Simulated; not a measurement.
# Be2PtBr3: what a guessed cell relaxes into, part 2 of 3

Aim: relax a trial structure of Be2PtBr3 and see where it ends.

DFT PBE, scalar-relativistic, plane waves, PAW.

## Step 4: Rough relaxation on the coarse mesh

Input file input.yaml:

```yaml
crystal:
  lattice:
    - [3.71604924, 0.0, 0.0]
    - [-1.85802462, 3.21819305, 0.0]
    - [0.0, 0.0, 9.14382393]
  atoms:
    - { symbol: Be, position: [0.33333333, 0.66666667, 0.85381345] }
    - { symbol: Be, position: [0.66666667, 0.33333333, 0.14618655] }
    - { symbol: Pt, position: [0.0, 0.0, 0.5] }
    - { symbol: Br, position: [0.66666667, 0.33333333, 0.7076269] }
    - { symbol: Br, position: [0.0, 0.0, 0.0] }
    - { symbol: Br, position: [0.33333333, 0.66666667, 0.2923731] }
basis:
  ecutwfc: 420
kpoints:
  mp_grid: { grid: [6, 6, 2] }
hamiltonian:
  xc: pbe
scf:
  occupations: { method: gaussian, width: 0.1 }
  lower_state_search: "off"
output:
  forces: true
  stress: true
  eigenvalues: true
relax:
  adjacent_minimum: "off"
  f_tol: 0.04
  max_steps: 70
  cell: { stress_tol: 0.4 }
```

Started as:

```bash
$ dft run input.yaml --threads 1 --pin off --max-ram 2560MiB --backend cpu --events-out ev --progress --plain --runs-dir out
```

Standard output:

```text
Warning: RAYON_NUM_THREADS=1 ignored (pool sized by the plan → 1); use --threads N
Engine: dft, aarch64-unknown-linux-gnu
Pseudopotentials: kind: paw
Pseudopotential: Be, paw, valence charge 2, recommended cutoff 420 eV (normal), Be.paw
Pseudopotential: Pt, paw, valence charge 18, recommended cutoff 420 eV (normal), Pt.paw
Pseudopotential: Br, paw, valence charge 7, recommended cutoff 420 eV (normal), Br.paw
Functional definition: PBE
  parameter kappa = 0.804
  parameter beta = 0.06672455060314922
  exchange = pbe_x(kappa = kappa, mu = beta*pi^2/3)
  correlation = pbe_c(beta = beta)
Crystal: 6 atoms, lattice volume = 109.351 Å³
Basis set: ecut = 420 eV, 2131 PW (Γ), exchange–correlation on 50×50×128 points (8 copies of the dense FFT grid, shifted against one another)
Bands: 28, of which v1, the nominal top of the filled ones, is band 22 counted from 1 (21 counted from 0)
Symmetry: 12 space group operations
Space group: P-3m1 (ITA 164), of the structure as read, at distance tolerance 4.8e-5 Å
k-points: 14 of 72
Non-local potential: Be, projectors of the file, l = 0: 2, l = 1: 2, l = 2: 1
Non-local potential: Pt, projectors of the file, l = 0: 3, l = 1: 2, l = 2: 2, l = 3: 1
Non-local potential: Br, projectors of the file, l = 0: 2, l = 1: 2, l = 2: 2
PAW form: soft (Blöchl's): semilocal exchange-correlation on the pseudo side does not see the compensation charge
PAW one-centre angular grid: Be, 110 points (default); XC on 64 Gauss nodes
PAW one-centre angular grid: Pt, 590 points (default); XC on 64 Gauss nodes
PAW one-centre angular grid: Br, 110 points (default); XC on 64 Gauss nodes
Initial density: superposition of atomic densities (neutral atoms: chi_scale 0, normalization atom), corrected by the library's trained network
Initial wavefunctions: pseudopotential atomic-orbital guess
Functional: x = pbe(κ = 0.804, μ = 0.2195149727645171), c = pbe(β = 0.06672455060314922)
SCF iter   1: F=—  HF=-21055.349654 eV  |F-HF|=—  |Δ(HF+E_count)|=         —  Δρ=8.79e-3  dr2=4.12e-1  ethr=1.77e-3  ⟨swp⟩=7.6  Hψ=2023  notcnv=0
preconditioner: auto → Resta (q_TF=auto, 2.335 Å⁻¹)  ε∞=6.3  [insulator: Δε(μ)=0.239 eV  Ē_g=9.094 eV  σ=0.100 eV  W_gap=0.51  n_scr=24 (ndim 8)  ℏωp=21.0 eV  f_vac=0.000  D(μ)=1.65/eV (n_scr^D=4)  ε∞_Penn≈6.3]
SCF iter   2: F=—  HF=-21055.319395 eV  |F-HF|=—  |Δ(HF+E_count)|=   3.03e-2  Δρ=2.67e-3  dr2=2.92e-2  ethr=9.57e-4  ⟨swp⟩=1.2  Hψ=507  notcnv=0  defer=1
preconditioner: auto → Kerker (q_TF=auto, 2.335 Å⁻¹)  [metal: Δε(μ)=0.106 eV  Ē_g=9.046 eV  σ=0.100 eV  W_gap=0.46  n_scr=24 (ndim 8)  ℏωp=21.0 eV  f_vac=0.000  D(μ)=1.59/eV (n_scr^D=4)]
SCF iter   3: F=—  HF=-21055.317419 eV  |F-HF|=—  |Δ(HF+E_count)|=   1.98e-3  Δρ=9.28e-4  dr2=7.13e-4  ethr=6.80e-5  ⟨swp⟩=2.1  Hψ=532  notcnv=0  defer=1
SCF iter   4: F=—  HF=-21055.317543 eV  |F-HF|=—  |Δ(HF+E_count)|=   1.24e-4  Δρ=3.57e-4  dr2=3.23e-4  ethr=1.66e-6  ⟨swp⟩=2.0  Hψ=662  notcnv=0  defer=1
SCF iter   5: F=—  HF=-21055.317523 eV  |F-HF|=—  |Δ(HF+E_count)|=   2.05e-5  Δρ=7.05e-5  dr2=6.39e-6  ethr=7.50e-7  ⟨swp⟩=2.0  Hψ=443  notcnv=0  defer=1
SCF iter   6: F=—  HF=-21055.317531 eV  |F-HF|=—  |Δ(HF+E_count)|=   7.96e-6  Δρ=1.92e-5  dr2=6.46e-7  ethr=1.49e-8  ⟨swp⟩=2.1  Hψ=531  notcnv=0  defer=1
SCF iter   7: F=-21055.317531 eV  HF=-21055.317531 eV  |F-HF|=5.23e-9  |Δ(HF+E_count)|=   2.46e-7  Δρ=4.80e-6  dr2=3.91e-8  ethr=2.33e-10  ⟨swp⟩=10.2  Hψ=2083  notcnv=0
SCF 1 converged in 7 iterations: F = -21055.317531 eV  dr2 = 3.91e-8
relax step   1: F+E_penalty+E_count = -21055.31753076 eV  Δ(F+E_penalty+E_count) = +0.000e0 eV  max|allowed force component| = 1.045e0 eV/Å  Δτ_max = 0.0000 Å  P = +0.380 GPa  Ω = 109.351 Å³  (7 SCF iters, dr2 threshold 1.00e-7 eV, accepted)
Crystal: 6 atoms, lattice volume = 109.899 Å³
Basis set: ecut = 420 eV, 2095 PW (Γ), exchange–correlation on 50×50×128 points (8 copies of the dense FFT grid, shifted against one another)
Initial density: handed on by an earlier stage of this run
Initial wavefunctions: those handed on with the density
iter 1 solved again at ethr=1.29e-4 eV; its pass at ethr=3.10e-3 eV (dr2=5.56e-2 eV) is discarded
SCF iter   1: F=—  HF=-21055.724269 eV  |F-HF|=—  |Δ(HF+E_count)|=         —  Δρ=5.84e-3  dr2=5.76e-2  ethr=1.29e-4  ⟨swp⟩=1.9  Hψ=2361  notcnv=0
preconditioner: auto → Kerker (q_TF=auto, 2.333 Å⁻¹)  [metal: Δε(μ)=0.083 eV  Ē_g=9.099 eV  σ=0.100 eV  W_gap=0.43  n_scr=24 (ndim 8)  ℏωp=21.0 eV  f_vac=0.000  D(μ)=2.34/eV (n_scr^D=4)]
SCF iter   2: F=—  HF=-21055.720044 eV  |F-HF|=—  |Δ(HF+E_count)|=   4.23e-3  Δρ=3.41e-3  dr2=2.00e-2  ethr=1.29e-4  ⟨swp⟩=1.0  Hψ=392  notcnv=0
SCF iter   3: F=—  HF=-21055.718127 eV  |F-HF|=—  |Δ(HF+E_count)|=   1.92e-3  Δρ=5.37e-4  dr2=4.39e-4  ethr=4.65e-5  ⟨swp⟩=2.1  Hψ=539  notcnv=0
SCF iter   4: F=—  HF=-21055.718112 eV  |F-HF|=—  |Δ(HF+E_count)|=   1.52e-5  Δρ=1.59e-4  dr2=4.37e-5  ethr=1.02e-6  ⟨swp⟩=2.1  Hψ=585  notcnv=0
SCF iter   5: F=—  HF=-21055.718117 eV  |F-HF|=—  |Δ(HF+E_count)|=   5.04e-6  Δρ=3.62e-5  dr2=2.36e-6  ethr=1.02e-7  ⟨swp⟩=2.4  Hψ=600  notcnv=0
SCF iter   6: F=-21055.718117 eV  HF=-21055.718118 eV  |F-HF|=1.52e-7  |Δ(HF+E_count)|=   6.86e-7  Δρ=9.44e-6  dr2=3.33e-7  ethr=1.40e-9  ⟨swp⟩=7.1  Hψ=1952  notcnv=0
SCF 2 converged in 6 iterations: F = -21055.718117 eV  dr2 = 3.33e-7
relax step   2: F+E_penalty+E_count = -21055.71811741 eV  Δ(F+E_penalty+E_count) = -4.006e-1 eV  max|allowed force component| = 4.485e-1 eV/Å  Δτ_max = 0.1949 Å  P = -0.057 GPa  Ω = 109.899 Å³  energy of the carried Pulay correction = -7.821e-5 eV  (6 SCF iters, dr2 threshold 6.00e-7 eV, accepted)
Crystal: 6 atoms, lattice volume = 108.134 Å³
Basis set: ecut = 420 eV, 2091 PW (Γ), exchange–correlation on 50×50×128 points (8 copies of the dense FFT grid, shifted against one another)
iter 1 solved again at ethr=1.75e-4 eV; its pass at ethr=3.10e-3 eV (dr2=7.54e-2 eV) is discarded
SCF iter   1: F=—  HF=-21055.983601 eV  |F-HF|=—  |Δ(HF+E_count)|=         —  Δρ=7.31e-3  dr2=7.56e-2  ethr=1.75e-4  ⟨swp⟩=1.6  Hψ=2384  notcnv=0
preconditioner: auto → Resta (q_TF=auto, 2.340 Å⁻¹)  ε∞=6.2  [insulator: Δε(μ)=0.112 eV  Ē_g=9.260 eV  σ=0.100 eV  W_gap=0.56  n_scr=24 (ndim 8)  ℏωp=21.1 eV  f_vac=0.000  D(μ)=2.50/eV (n_scr^D=12)  ε∞_Penn≈6.2]
SCF iter   2: F=—  HF=-21055.974264 eV  |F-HF|=—  |Δ(HF+E_count)|=   9.34e-3  Δρ=3.95e-3  dr2=2.05e-2  ethr=1.75e-4  ⟨swp⟩=1.3  Hψ=404  notcnv=0
SCF iter   3: F=—  HF=-21055.971818 eV  |F-HF|=—  |Δ(HF+E_count)|=   2.45e-3  Δρ=8.29e-4  dr2=9.54e-4  ethr=4.77e-5  ⟨swp⟩=2.0  Hψ=502  notcnv=0
SCF iter   4: F=—  HF=-21055.971799 eV  |F-HF|=—  |Δ(HF+E_count)|=   1.94e-5  Δρ=1.94e-4  dr2=6.39e-5  ethr=2.22e-6  ⟨swp⟩=2.4  Hψ=628  notcnv=0
SCF iter   5: F=—  HF=-21055.971739 eV  |F-HF|=—  |Δ(HF+E_count)|=   5.98e-5  Δρ=4.21e-5  dr2=3.13e-6  ethr=1.49e-7  ⟨swp⟩=2.4  Hψ=624  notcnv=0
SCF iter   6: F=-21055.971740 eV  HF=-21055.971740 eV  |F-HF|=4.18e-8  |Δ(HF+E_count)|=   9.61e-7  Δρ=7.96e-6  dr2=8.45e-8  ethr=1.40e-9  ⟨swp⟩=7.3  Hψ=1985  notcnv=0
SCF 3 converged in 6 iterations: F = -21055.971740 eV  dr2 = 8.45e-8
relax step   3: F+E_penalty+E_count = -21055.97174004 eV  Δ(F+E_penalty+E_count) = -2.536e-1 eV  max|allowed force component| = 5.920e-1 eV/Å  Δτ_max = 0.1322 Å  P = +1.463 GPa  Ω = 108.134 Å³  energy of the carried Pulay correction = +1.750e-4 eV  (6 SCF iters, dr2 threshold 6.00e-7 eV, accepted)
[... from here on, the SCF cycles and remarks between the steps are left out ...]
relax step   4: F+E_penalty+E_count = -21056.28140706 eV  Δ(F+E_penalty+E_count) = -3.097e-1 eV  max|allowed force component| = 4.729e-1 eV/Å  Δτ_max = 0.0960 Å  P = +1.865 GPa  Ω = 108.176 Å³  energy of the carried Pulay correction = +1.688e-4 eV  (8 SCF iters, dr2 threshold 6.00e-7 eV, accepted)
relax step   5: F+E_penalty+E_count = -21056.52638292 eV  Δ(F+E_penalty+E_count) = -2.450e-1 eV  max|allowed force component| = 7.253e-1 eV/Å  Δτ_max = 0.1364 Å  P = +1.704 GPa  Ω = 109.307 Å³  energy of the carried Pulay correction = +6.174e-6 eV  (9 SCF iters, dr2 threshold 6.00e-7 eV, accepted)
relax step   6: F+E_penalty+E_count = -21056.69730521 eV  Δ(F+E_penalty+E_count) = -1.709e-1 eV  max|allowed force component| = 2.799e-1 eV/Å  Δτ_max = 0.1404 Å  P = -1.042 GPa  Ω = 111.130 Å³  energy of the carried Pulay correction = -2.524e-4 eV  (8 SCF iters, dr2 threshold 6.00e-7 eV, accepted)
relax step   7: F+E_penalty+E_count = -21056.71501856 eV  Δ(F+E_penalty+E_count) = -1.771e-2 eV  max|allowed force component| = 2.591e-2 eV/Å  Δτ_max = 0.0553 Å  P = +0.210 GPa  Ω = 109.836 Å³  energy of the carried Pulay correction = -6.924e-5 eV  (8 SCF iters, dr2 threshold 6.00e-7 eV, accepted)
relax step   8: F+E_penalty+E_count = -21056.76776903 eV  Δ(F+E_penalty+E_count) = -5.275e-2 eV  max|allowed force component| = 2.524e-2 eV/Å  Δτ_max = 0.0000 Å  P = +0.937 GPa  Ω = 109.836 Å³  stress off target by 2.16e0 GPa  SCF on the basis re-selected at this cell (its energy is not comparable with the rows above)  (7 SCF iters)
relax step   9: F+E_penalty+E_count = -21056.76026269 eV  Δ(F+E_penalty+E_count) = +7.506e-3 eV  max|allowed force component| = 1.577e-1 eV/Å  Δτ_max = 0.0190 Å  P = +1.107 GPa  Ω = 109.885 Å³  energy of the carried Pulay correction = +4.811e-5 eV  (7 SCF iters, dr2 threshold 6.00e-7 eV, rejected (line search))
relax step  10: F+E_penalty+E_count = -21056.78129075 eV  Δ(F+E_penalty+E_count) = -1.352e-2 eV  max|allowed force component| = 3.181e-2 eV/Å  Δτ_max = 0.0186 Å  P = +0.247 GPa  Ω = 111.559 Å³  energy of the carried Pulay correction = -2.504e-4 eV  (9 SCF iters, accepted)
relax step  11: F+E_penalty+E_count = -21056.78414771 eV  Δ(F+E_penalty+E_count) = -2.857e-3 eV  max|allowed force component| = 2.398e-2 eV/Å  Δτ_max = 0.0112 Å  P = +0.023 GPa  Ω = 112.128 Å³  energy of the carried Pulay correction = -3.218e-4 eV  (6 SCF iters, dr2 threshold 6.00e-7 eV, accepted)
iter 1 solved again at ethr=4.79e-5 eV; its pass at ethr=3.10e-3 eV (dr2=2.06e-2 eV) is discarded
SCF iter   1: F=—  HF=-21056.784327 eV  |F-HF|=—  |Δ(HF+E_count)|=         —  Δρ=5.16e-5  dr2=6.22e-7  ethr=4.79e-5  ⟨swp⟩=2.1  Hψ=2733  notcnv=0
eigensolver tolerance schedule: the retry pair's looser diagonalisation over-reported the residual by 33092.16 of it (diagonalisation noise at an unbounded share of the residual, at the tolerance the schedule requests for it); recorded, not acted on — ethr = c·dr2/N_el stays at c = 1.0e-1
preconditioner: auto → Resta (q_TF=auto, 2.326 Å⁻¹)  ε∞=6.0  [insulator: Δε(μ)=0.223 eV  Ē_g=9.318 eV  σ=0.100 eV  W_gap=0.51  n_scr=26 (ndim 8)  ℏωp=20.7 eV  f_vac=0.000  D(μ)=3.13/eV (n_scr^D=26)  ε∞_Penn≈6.0]
SCF iter   2: F=—  HF=-21056.784444 eV  |F-HF|=—  |Δ(HF+E_count)|=   1.17e-4  Δρ=2.46e-5  dr2=1.31e-7  ethr=1.45e-9  ⟨swp⟩=4.1  Hψ=1198  notcnv=0
SCF iter   3: F=—  HF=-21056.784446 eV  |F-HF|=—  |Δ(HF+E_count)|=   1.51e-6  Δρ=1.63e-5  dr2=5.90e-8  ethr=3.04e-10  ⟨swp⟩=1.3  Hψ=398  notcnv=0
iter 4 did not close the SCF: its close was put off for the readings that it lacked (scf_convergence_deferred on its scf_iter line)
SCF iter   4: F=-21056.784447 eV  HF=-21056.784447 eV  |F-HF|=5.71e-10  |Δ(HF+E_count)|=   1.16e-6  Δρ=9.03e-7  dr2=1.43e-9  ethr=1.37e-10  ⟨swp⟩=2.1  Hψ=548  notcnv=0
iter 5 did not close the SCF: its close was put off for the readings that it lacked (scf_convergence_deferred on its scf_iter line)
SCF iter   5: F=-21056.784447 eV  HF=-21056.784447 eV  |F-HF|=9.46e-11  |Δ(HF+E_count)|=  4.33e-10  Δρ=8.75e-7  dr2=9.91e-10  ethr=3.31e-12  ⟨swp⟩=2.4  Hψ=643  notcnv=0
SCF iter   6: F=-21056.784447 eV  HF=-21056.784447 eV  |F-HF|=7.64e-11  |Δ(HF+E_count)|=  5.02e-10  Δρ=4.82e-7  dr2=1.79e-10  ethr=2.30e-12  ⟨swp⟩=3.1  Hψ=1219  notcnv=0
SCF 12 converged in 6 iterations: F = -21056.784447 eV  dr2 = 1.79e-10
relax step  12: F+E_penalty+E_count = -21056.78444674 eV  Δ(F+E_penalty+E_count) = -2.990e-4 eV  max|allowed force component| = 2.396e-2 eV/Å  Δτ_max = 0.0000 Å  P = +0.022 GPa  Ω = 112.128 Å³  stress off target by 3.15e-2 GPa  SCF on the basis re-selected at this cell (its energy is not comparable with the rows above)  (6 SCF iters)
basis re-selected at this cell: Δ(F+E_penalty+E_count) = -2.990e-4 eV, ΔP = -0.001 GPa vs the last step (what re-selecting the basis moved, of the pressure what is left beyond the Pulay correction that the steps carried, after the strain that the cell walked since its last selection, with what the two solves' SCF thresholds leave and, on support functions, any second-order correction that the steps lacked; it is no measure of the basis error at this ecutwfc). This SCF's stress stands 3.15e-2 GPa from its target on what of the cell is left free (relax.cell.stress_tol is 4.00e-1 GPa) and its largest allowed force component is 2.40e-2 eV/Å (relax.f_tol is 4.00e-2 eV/Å): within both
SCF converged after 6 iterations
Free energy (F): -21056.784447 eV
Harris-Foulkes:  -21056.784447 eV  (|F-HF|=7.64e-11)
Internal energy: -21056.768789 eV  (E = F + TS)
E sigma→0 (E₀):  -21056.776618 eV
Entropy (-TS):   -0.015657 eV (-2.610 meV/atom)
Fermi energy:    9.416475 eV
--- Per-component energies (eV) ---
  E_band       = -322.726870
  E_kinetic    = 1073.217006
  E_local      = -3966.104874  (includes V_loc(G=0)·N_el)
  E_nonlocal   = 423.399667
  E_hartree    = 1561.632148
  E_xc         = -1089.540692
  E_vxc        = -648.565309  (∫ρ·V_xc dr)
  E_paw        = -16314.377890  (= ΣΔE_a)
  E_vpaw       = -327.937366  (= ΣTr[D̂ρ^β])
  E_aug_tail   = 0.000213  (compensation charges beyond the density's cutoff)
  E_ewald      = -2744.994367
  E_smearing   = -0.015657  (= −TS)
  E_closure    = 0.000000  (closes the sum)
  Σ components = -21056.784447   (vs F -21056.784447, Δ=0.00e0)
--- Forces (eV/Å), atoms counted from 1 ---
  atom   1  Be     0.00000000     0.00000000    -0.02396338
  atom   2  Be     0.00000000    -0.00000000     0.02396338
  atom   3  Pt    -0.00000000     0.00000000     0.00000000
  atom   4  Br    -0.00000000    -0.00000000     0.02013997
  atom   5  Br     0.00000000     0.00000000     0.00000000
  atom   6  Br     0.00000000     0.00000000    -0.02013997
  max |Σ_I F_I| component: 3.24e-17 eV/Å
--- Stress (GPa, compression-positive) ---
        0.017276      -0.000000      -0.000000
       -0.000000       0.017276       0.000000
       -0.000000       0.000000       0.031466
  P = ⅓ Tr σ = 0.0220 GPa (0.220 kbar)
--- Band table (eV; the first three rows and the last of 14) ---
  k-point 0: bands = ["-86.9952", "-41.3086", "-41.3086", "-41.0367", "-9.6635", "-9.3546", "-8.7396", "0.4174", "2.1762", "4.3567", "5.5152", "5.5152", "5.5315", "5.5315", "6.0629", "6.0629", "6.1216", "8.3111", "8.3111", "8.5638", "9.2181", "9.2181", "10.8693", "11.7480", "12.0356", "12.4469", "12.4469", "13.1840"]
  k-point 1: bands = ["-86.9952", "-41.3086", "-41.3086", "-41.0367", "-9.6606", "-9.3599", "-8.7368", "0.3617", "2.4677", "3.8426", "5.5199", "5.5199", "5.5267", "5.5267", "6.0629", "6.0629", "6.4587", "8.3113", "8.3113", "8.9747", "9.2191", "9.2191", "10.0894", "11.5527", "12.1118", "12.4221", "12.4221", "13.2167"]
  k-point 2: bands = ["-86.9949", "-41.3179", "-41.3110", "-41.0357", "-9.3972", "-9.1114", "-8.5242", "0.7162", "2.3621", "3.7155", "3.8173", "4.5177", "4.6134", "4.9057", "5.0885", "5.9291", "6.7403", "8.1754", "8.6079", "8.7827", "8.9225", "9.1642", "11.0128", "11.9247", "12.2610", "12.9515", "13.1075", "13.5687"]
  k-point 13: bands = ["-86.9940", "-41.3350", "-41.3350", "-41.0322", "-8.0326", "-8.0326", "-7.7860", "1.0804", "1.0804", "1.1582", "1.8399", "2.0597", "2.0597", "4.0104", "4.0104", "4.2155", "8.2698", "8.2698", "8.4257", "8.4257", "8.7646", "10.4266", "10.4266", "11.3195", "11.7735", "13.6549", "13.6549", "14.8706"]
--- Relaxed structure (10 steps of the walk, 9 accepted, 2 SCFs on fresh bases) ---
  F+E_penalty+E_count = -21056.78444674 eV   max|allowed force component| = 2.396e-2 eV/Å   (the final SCF, on the basis selected at the relaxed cell)
  cell:  # Å, volume = 112.1280 Å³
    - [3.344306330992717, -9.915182056913485e-34, 4.5654714999688685e-17]
    - [-1.6721531654963584, 2.896254240676822, -2.2827357499844345e-17]
    - [1.123393820027508e-16, -8.838375452646608e-33, 11.576340658132613]
  atoms:
    - { symbol: Be, position: [0.3333333333333333, 0.6666666666666667, 0.8439055476763527] }
    - { symbol: Be, position: [0.6666666666666667, 0.33333333333333337, 0.15609445232364724] }
    - { symbol: Pt, position: [3.0814879110195774e-33, -6.857247827795568e-36, 0.5] }
    - { symbol: Br, position: [0.6666666666666667, 0.33333333333333337, 0.7426325703570162] }
    - { symbol: Br, position: [-1.6354935439179986e-34, -3.098229245831156e-34, -5.69145957727384e-19] }
    - { symbol: Br, position: [0.33333333333333337, 0.6666666666666667, 0.25736742964298376] }
```

Wall time 66 s (1 thread of Arm Neoverse N1, shared host); peak memory 0.38 GiB.

Relaxation path:

```csv
step,energy from step 1 (eV/cell),largest force component (eV/Å),pressure (GPa),volume (Å³)
1,0.0000,1.0446,0.38,109.35
2,-0.4006,0.4485,-0.06,109.90
3,-0.6542,0.5920,1.46,108.13
4,-0.9639,0.4729,1.86,108.18
5,-1.2089,0.7253,1.70,109.31
6,-1.3798,0.2799,-1.04,111.13
7,-1.3975,0.0259,0.21,109.84
8,-1.4502,0.0252,0.94,109.84
9,-1.4427,0.1577,1.11,109.89
10,-1.4638,0.0318,0.25,111.56
11,-1.4666,0.0240,0.02,112.13
12,-1.4669,0.0240,0.02,112.13
```

Step 1 is the start. Steps 8, 12 each repeat the geometry before them on a plane-wave basis chosen anew, so the energy can jump there without any move. Step 9 was tried and not accepted.

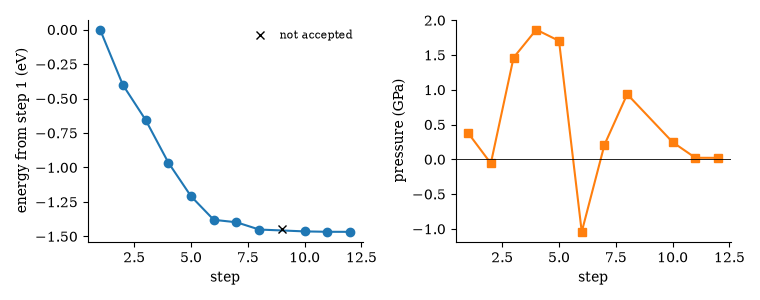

Energy and pressure along the relaxation.

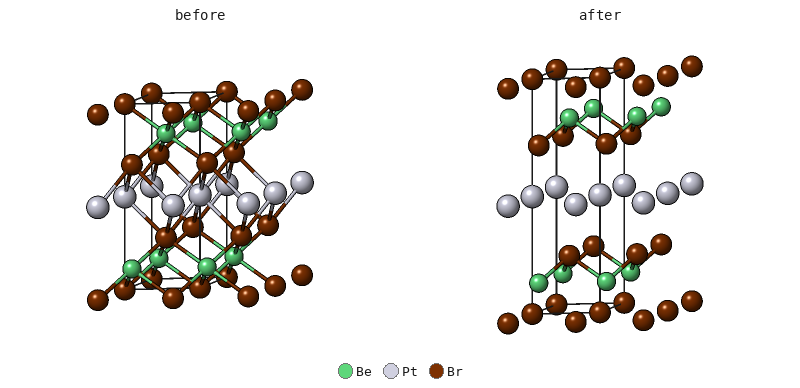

The structure before (left) and after (right) the relaxation, drawn at the same scale.

|  | before | after | change |
| --- | --- | --- | --- |
| a (Å) | 3.716 | 3.344 | -10.0 % |
| b (Å) | 3.716 | 3.344 | -10.0 % |
| c (Å) | 9.144 | 11.576 | +26.6 % |
| volume (Å³/atom) | 18.23 | 18.69 | +2.5 % |
| shortest distance (Å) | 2.528 | 2.259 | -10.6 % |
| space group (0.01 Å) | P-3m1 | P-3m1 | same |

The run keeps the 12 symmetry operations of the start, so it could not have lowered the symmetry.

## Step 5: Spin check on a coarse mesh

Input file input.yaml:

```yaml
crystal:
  lattice:
    - [3.344306331, 0.0, 0.0]
    - [-1.6721531655, 2.8962542407, 0.0]
    - [0.0, 0.0, 11.5763406581]
  atoms:
    - { symbol: Be, position: [0.3333333333, 0.6666666667, 0.8439055477] }
    - { symbol: Be, position: [0.6666666667, 0.3333333333, 0.1560944523] }
    - { symbol: Pt, position: [0.0, 0.0, 0.5], spin: 1.0 }
    - { symbol: Br, position: [0.6666666667, 0.3333333333, 0.7426325704] }
    - { symbol: Br, position: [0.0, 0.0, 0.0] }
    - { symbol: Br, position: [0.3333333333, 0.6666666667, 0.2573674296] }
basis:
  ecutwfc: 420
kpoints:
  mp_grid: { grid: [6, 6, 2] }
hamiltonian:
  xc: pbe
scf:
  occupations: { method: gaussian, width: 0.1 }
  lower_state_search: "off"
output:
  forces: true
  stress: true
  eigenvalues: true
  populations: true
magnetization:
  spin_polarized: true
```

Started as:

```bash
$ dft run input.yaml --threads 1 --pin off --max-ram 2560MiB --backend cpu --events-out ev --progress --plain --runs-dir out
```

Standard output, shortened:

```text
[...]
SCF converged after 26 iterations
Magnetization: -0.0000 μB (21.5000 up, 21.5000 down)
Absolute magnetization: 0.0000 μB (∫|ρ↑−ρ↓|, with the PAW one-centre terms)
Spin contamination: 0.0000 ħ² per cell (⟨S²⟩ above its minimum at these occupations)
[...]
       -0.000000      -0.000000       0.031454
  P = ⅓ Tr σ = 0.0220 GPa (0.220 kbar)
--- Band table (eV; the first three rows and the last of 28) ---
[... band rows left out ...]
[...]
--- Löwdin populations: 6 sites ---
  site symbol       q [e]    m [muB]
     0     Be      0.7360    -0.0000
     1     Be      0.7360    -0.0000
     2     Pt     18.3367    -0.0000
     3     Br      7.3566     0.0000
     4     Br      7.4851     0.0000
     5     Br      7.3566     0.0000
  spilling = 0.023092 (of n_electrons = 43.000000)
```

Wall time 28 s (1 thread of Arm Neoverse N1, shared host); peak memory 0.4 GiB.

By site:

| atom | Löwdin electrons |
| --- | --- |
| Be1 | 0.74 |
| Be2 | 0.74 |
| Pt3 | 18.34 |
| Br4 | 7.36 |
| Br5 | 7.48 |
| Br6 | 7.36 |

The Löwdin counts miss 0.99 of the 43 electrons, which the atomic orbitals do not span, so they are no charges.

The same cell is solved with trial moments on Pt. The largest site moment that stays is 0.00 μB and the cell's total 0.00 μB. The workflow keeps spin only above 0.25 μB on a site, so the next run goes without spin.

(Continued in part 3 of 3.)
